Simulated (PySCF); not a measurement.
**W⁻: atomic calculation**

- system: W⁻, configuration 1s2 2s2 2p6 3s2 3p6 3d10 4s2 4p6 4d10 4f14 5s2 5p6 5d5 6s2, multiplicity 6.
- method: unrestricted HF, aug-cc-pVQZ-PP with ECP60, scalar-relativistic core potential (PySCF)

## Results in brief

- outcome: converged; a filled orbital lies above zero
- total energy (valence electrons, under a core potential): −66.714547 hartree
- ⟨S²⟩: 9.295
- SCF iterations: 2
- hardware: 1 CPU thread, shared host
- CPU time: 5.5 s (integrals apart)

## Remarks

The highest filled orbital (6s, 0.216 eV) lies above zero. Hartree–Fock in this basis doesn't bind the extra electron, and only the finite basis holds it.

## Input
```python
from pyscf import gto, scf, dft, mp, cc
mol = gto.M(atom="W 0 0 0", charge=-1, spin=5, symmetry="D2h",
            basis="aug-cc-pVQZ-PP",
            ecp="aug-cc-pVQZ-PP")
mf = scf.UHF(mol)
mf.irrep_nelec = {'Ag': (4, 2), 'B1g': (1, 0), 'B2g': (1, 0), 'B3g': (1, 0), 'B1u': (1, 1), 'B2u': (1, 1), 'B3u': (1, 1)}
mf.kernel()
```

The script is an equivalent of what the driver set up; the driver started from orbitals of its own, so the log can be shorter than this script's would be, and it computed the properties (radii, ⟨L²⟩, response) afterwards. It held the occupations shell by shell, which the script's counts by irreducible representation don't always enforce.

## Log (extracts)
```
damping factor = 0
level_shift factor = 0
DIIS = <class 'pyscf.scf.diis.CDIIS'>
diis_start_cycle = 1
diis_space = 10
diis_damp = 0
SCF conv_tol = 1e-09
SCF conv_tol_grad = None
number electrons alpha = 10  beta = 5
cycle= 1 E= -66.7145474068069  delta_E= -3.32e-09  |g|= 1.57e-05  |ddm|= 0.000862
cycle= 2 E= -66.7145474073527  delta_E= -5.46e-10  |g|= 6.61e-06  |ddm|= 0.00031
converged SCF energy = -66.7145474073527  <S^2> = 9.2951876  2S+1 = 6.1790574
```

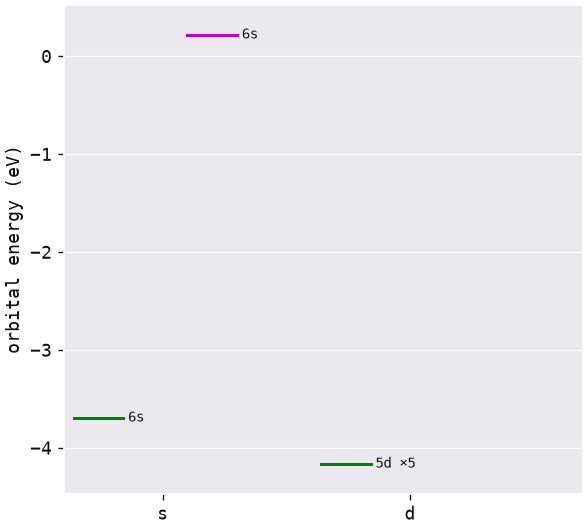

Orbital energies of the mean field, from the top down to −4.17 eV, by angular momentum, α spin at the left of each column and β at the right; ×n counts the orbitals under one label. The highest filled orbital is 6s β at 0.216 eV, the lowest empty one p β at 2.40 eV. A filled level above zero isn't a property of the atom (see the remarks).

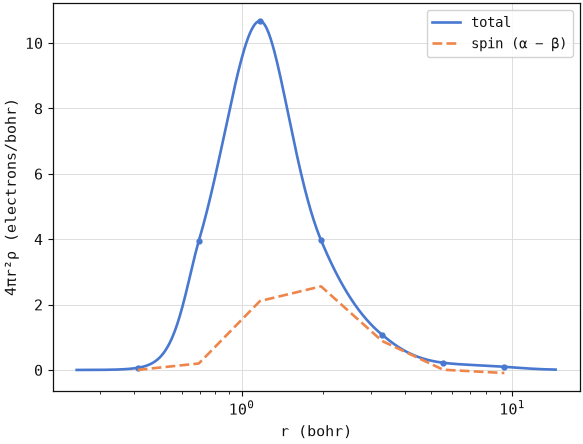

Spherically averaged radial density 4πr²ρ of the mean field (valence electrons alone, under a core potential) and its spin part; markers are the stored points, which are sparse, and the line is a monotone interpolation between them. The largest stored value is 10.7 electrons/bohr at r = 1.2 bohr. Root-mean-square radii of the shells: 5s 1.16, 5p 1.36, 5d 2.34, 6s 6.29 bohr. That of 6s is set by the basis, since the level lies above zero.
